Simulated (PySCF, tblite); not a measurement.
# C2H3Br: fragmentation of the cation, part 4 of 4

tblite 0.8.0 and PySCF 2.14.0. Atoms count from 0. The steps go on from the part before.

## 35. Optimising the geometry at PBE0-D3(BJ)/def2-SVP

This step treats HBr, `Br`.

The job: settings as JSON, then the geometry in Å.

```
{"job": {"xc": "PBE0", "basis": "def2-SVP", "d3": "d3bj", "grid": 1, "kind": "geom"}, "charge": 0, "multiplicity": 1}
Br     2.049592    -0.780255    -0.137660
H      2.082002    -0.914294     1.257111
```

Standard output:

```text
step   0  E = -2574.14464645  max force = 0.011075
step   1  E = -2574.14482936  max force = 0.003948
step   2  E = -2574.14485885  max force = 0.000203
step   3  E = -2574.14485896  max force = 0.000005
optimisation converged
```

It took 1.2 s on 1 thread of Arm Neoverse V1, shared host.

Relaxation path:

| step | energy from step 0 (eV) | largest force component (eV/Å) |
| --- | --- | --- |
| 0 | 0.0000 | 0.5695 |
| 1 | -0.0050 | 0.2030 |
| 2 | -0.0058 | 0.0104 |
| 3 | -0.0058 | 0.0003 |

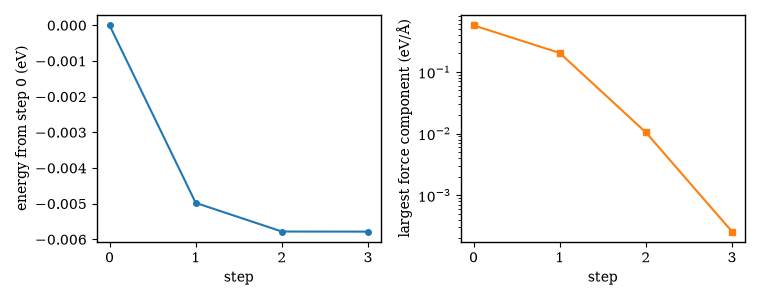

Energy and largest force along the relaxation.

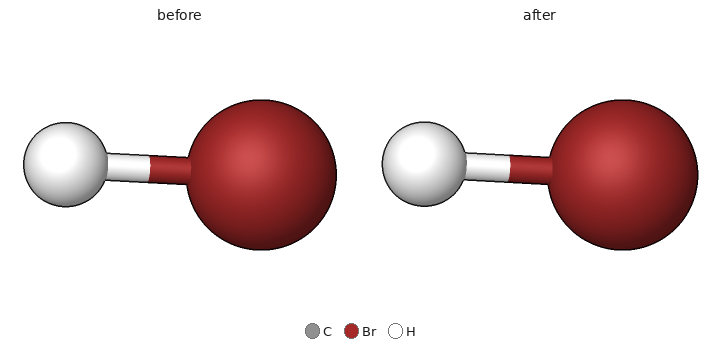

Before and after, at one scale.

The bond:

| bond | before (Å) | after (Å) | change (Å) |
| --- | --- | --- | --- |
| Br0–H1 | 1.402 | 1.422 | +0.021 |

The next job starts from the end point, and lists it.

| at the end point | value |
| --- | --- |
| point group (found at 0.08 Å tolerance) | Cinfv |
| rotational constants (GHz, main isotopes) | 251.1, 251.1 |
| dipole moment (D) | 1.08 |

## 36. Harmonic vibrations (HBr, Br): PBE0-D3(BJ)/def2-SVP

The job: settings as JSON, then the geometry in Å.

```
{"job": {"xc": "PBE0", "basis": "def2-SVP", "d3": "d3bj", "grid": 2, "kind": "hessian"}, "charge": 0, "multiplicity": 1}
Br     2.050358    -0.780392    -0.148033
H      2.081578    -0.914138     1.267408
```

Standard output:

```text
coarse grid: 9808 points
cycle   1  E = -2574.1366021347  dE = -1.097e+00  |g| = 1.528e-01  |ddm| = 1.133e+00
cycle   2  E = -2574.1399123160  dE = -3.310e-03  |g| = 1.192e-01  |ddm| = 3.661e-01
cycle   3  E = -2574.1447893585  dE = -4.877e-03  |g| = 2.420e-02  |ddm| = 1.719e-01
cycle   4  E = -2574.1448586144  dE = -6.926e-05  |g| = 1.723e-03  |ddm| = 1.483e-02
cycle   5  E = -2574.1448588870  dE = -2.726e-07  |g| = 5.802e-04  |ddm| = 1.494e-03
final grid: 18448 points
cycle   6  E = -2574.1448434333  dE = -3.210e-08  |g| = 4.595e-04  |ddm| = 9.177e-04
cycle   7  E = -2574.1448434481  dE = -1.478e-08  |g| = 3.628e-04  |ddm| = 6.577e-04
cycle   8  E = -2574.1448434694  dE = -2.132e-08  |g| = 8.835e-06  |ddm| = 2.725e-04
cycle   9  E = -2574.1448434694  dE = -2.183e-11  |g| = 3.283e-06  |ddm| = 1.687e-05
converged SCF energy = -2574.1448434694

mode    cm-1
  1    2689.2
ZPE 16.085  H(298)-E 24.761  G(298)-E -34.417 kJ/mol  S 198.49 J/(mol K)
```

Wall time 2.7 s (1 thread of Arm Neoverse V1, shared host).

Zero-point energy 16.09 kJ/mol (xTB gave 14.04).

## 37. Single point (HBr, Br): wB97X-D3(BJ)/def2-TZVP

Geometry: PBE0-D3(BJ)/def2-SVP.

The job: settings as JSON, then the geometry in Å.

```
{"job": {"kind": "sp", "xc": "wB97X", "basis": "def2-TZVP", "d3": "d3bj", "grid": 2}, "charge": 0, "multiplicity": 1}
Br     2.050358    -0.780392    -0.148033
H      2.081578    -0.914138     1.267408
```

Standard output:

```text
coarse grid: 9808 points
cycle   1  E = -2574.6568469708  dE = -1.122e+00  |g| = 2.977e-01  |ddm| = 1.024e+00
cycle   2  E = -2574.6702807460  dE = -1.343e-02  |g| = 1.561e-01  |ddm| = 2.717e-01
cycle   3  E = -2574.6735083037  dE = -3.228e-03  |g| = 9.865e-03  |ddm| = 8.075e-02
cycle   4  E = -2574.6735528686  dE = -4.456e-05  |g| = 3.773e-03  |ddm| = 1.292e-02
cycle   5  E = -2574.6735578763  dE = -5.008e-06  |g| = 1.952e-03  |ddm| = 5.090e-03
final grid: 18448 points
cycle   6  E = -2574.6735541221  dE = -6.055e-07  |g| = 1.434e-03  |ddm| = 2.131e-03
cycle   7  E = -2574.6735542636  dE = -1.415e-07  |g| = 1.098e-03  |ddm| = 1.306e-03
cycle   8  E = -2574.6735543663  dE = -1.027e-07  |g| = 5.661e-05  |ddm| = 5.117e-04
cycle   9  E = -2574.6735543684  dE = -2.098e-09  |g| = 2.316e-05  |ddm| = 9.662e-05
converged SCF energy = -2574.6735543684
```

Run time: 0.44 s. Hardware: 1 thread of Arm Neoverse V1, shared host.

## 38. Single point (C₂H₂+ (doublet), [CH]=[CH+]): wB97X-D3(BJ)/def2-TZVP

Geometry: PBE0-D3(BJ)/def2-SVP.

The job: settings as JSON, then the geometry in Å.

```
{"job": {"kind": "sp", "xc": "wB97X", "basis": "def2-TZVP", "d3": "d3bj", "grid": 2}, "charge": 1, "multiplicity": 2}
C     -0.841243     0.284034     0.063717
C      0.331263     0.727390     0.020705
H     -1.863725    -0.101462     0.096127
H      1.352510     1.115174    -0.022750
```

Standard output:

```text
coarse grid: 3416 points
cycle   1  E = -76.9440584447  dE =  4.239e-01  |g| = 2.265e-01  |ddm| = 1.092e+00
cycle   2  E = -76.9798640020  dE = -3.581e-02  |g| = 8.951e-02  |ddm| = 2.239e-01
cycle   3  E = -76.9833429666  dE = -3.479e-03  |g| = 1.146e-02  |ddm| = 1.113e-01
cycle   4  E = -76.9834503351  dE = -1.074e-04  |g| = 1.970e-03  |ddm| = 4.997e-02
cycle   5  E = -76.9834543894  dE = -4.054e-06  |g| = 5.468e-04  |ddm| = 7.537e-03
final grid: 33160 points
cycle   6  E = -76.9780417239  dE = -1.055e-05  |g| = 6.596e-04  |ddm| = 7.179e-03
cycle   7  E = -76.9780419822  dE = -2.583e-07  |g| = 1.876e-04  |ddm| = 1.601e-03
cycle   8  E = -76.9780420161  dE = -3.389e-08  |g| = 7.510e-05  |ddm| = 4.086e-04
cycle   9  E = -76.9780420225  dE = -6.393e-09  |g| = 2.618e-05  |ddm| = 1.146e-04
converged SCF energy = -76.9780420225
```

Run time: 0.94 s. Hardware: 1 thread of Arm Neoverse V1, shared host.

## 39. Fragmentation of the cation: wB97X-D3(BJ)/def2-TZVP

This step combines the energies above: geometries from PBE0-D3(BJ)/def2-SVP, zero-point and thermal terms from PBE0-D3(BJ)/def2-SVP.

The job: settings as JSON, then the geometry in Å.

```
{"job": {"kind": "ms", "cap": 8, "geom": {"xc": "PBE0", "basis": "def2-SVP", "d3": "d3bj", "grid": 1}, "hess": 1, "level": {"xc": "wB97X", "basis": "def2-TZVP", "d3": "d3bj"}}, "charge": 0, "multiplicity": 1}
C     -0.736676    -0.174612     0.022793
C      0.500752     0.307303    -0.010960
Br     2.032095    -0.768951    -0.186345
H     -0.950205    -1.243692    -0.048539
H     -1.578417     0.516135     0.125173
H      0.736953     1.371575     0.058211
```

Output (the driver's rows laid out field by field):

```text
fragmentation thresholds of the radical cation, wB97X-D3(BJ)/def2-TZVP // PBE0-D3(BJ)/def2-SVP

row 1
  mz                      27
  route                   bond cut
  ion                     formula C2H3, charge 1, multiplicity 1, smiles [CH+]=C, kept yes, pieces 1, point_group C2v
  lost                    formula Br, charge 0, multiplicity 2, smiles [Br], kept yes, pieces 1
  threshold_ev            12.2109
  electronic_ev           12.4195
  enthalpy                1184.22

row 2
  mz                      80
  route                   bond cut, hydrogen moved
  ion                     formula BrH, charge 1, multiplicity 2, smiles [BrH+], kept yes, pieces 1, point_group Cinfv
  lost                    formula C2H2, charge 0, multiplicity 1, smiles C#C, kept yes, pieces 1, point_group Dinfh
  threshold_ev            13.2139
  electronic_ev           13.4649
  enthalpy                1281.32

row 3
  mz                      26
  route                   bond cut, hydrogen moved
  ion                     formula C2H2, charge 1, multiplicity 2, smiles [CH]=[CH+], kept yes, pieces 1, point_group Dinfh
  lost                    formula BrH, charge 0, multiplicity 1, smiles Br, kept yes, pieces 1, point_group Cinfv
  threshold_ev            12.638
  electronic_ev           12.9074
  enthalpy                1225.76
```

Run time: 3.3 min. Hardware: 1 thread of Arm Neoverse V1, shared host.

Some single points behind these values are not shown above.

In short:

| quantity | value |
| --- | --- |
| vertical ionisation | 9.86 eV |
| adiabatic ionisation | 9.67 eV |

Thresholds above the neutral molecule, for the routes that were computed (an m/z can be reached lower by another route):

| m/z | ion | lost | route | eV |
| --- | --- | --- | --- | --- |
| 27 | [CH+]=C | [Br] | bond cut | 12.21 |
| 26 | [CH]=[CH+] | Br | bond cut, hydrogen moved | 12.64 |
| 80 | [BrH+] | C#C | bond cut, hydrogen moved | 13.21 |

## 40. Outcome

The summary covers parts 1 to 4.

| quantity | value |
| --- | --- |
| strongest single infrared mode (GFN2-xTB) | 1659 cm⁻¹, 66 km/mol |
| zero-point energy (GFN2-xTB) | 25.6 kcal/mol |
| point group | Cs |
| rotational constants (main isotopes) | 55.12, 4.15, 3.86 GHz |
| vertical ionisation (step 39, wB97X-D3(BJ)/def2-TZVP) | 9.86 eV |
| adiabatic ionisation (step 39, wB97X-D3(BJ)/def2-TZVP) | 9.67 eV |
| lowest fragment | m/z 27 at 12.21 eV |

In words: All 12 modes are real, so the xTB geometry is a minimum. The strongest single mode, at 1659 cm⁻¹, moves mainly C0 and C1. GFN2-xTB is a fitted tight-binding method: band positions and strengths are rough. Its intensities can rank the bands wrongly. Relaxing lowered the energy by 0.021 eV in 2 steps; the close pair that moved most is C0–H4, from 1.077 to 1.094 Å (PBE0/def2-SVP). Steps that list no spin-orbit terms leave them out, which matters at and beside the heavy atoms. At wB97X-D3(BJ)/def2-TZVP the lowest of the channels listed gives m/z 27; these are thermochemical thresholds for the fragments as drawn, without barriers or kinetic shifts, and lower isomers or channels can be missing.
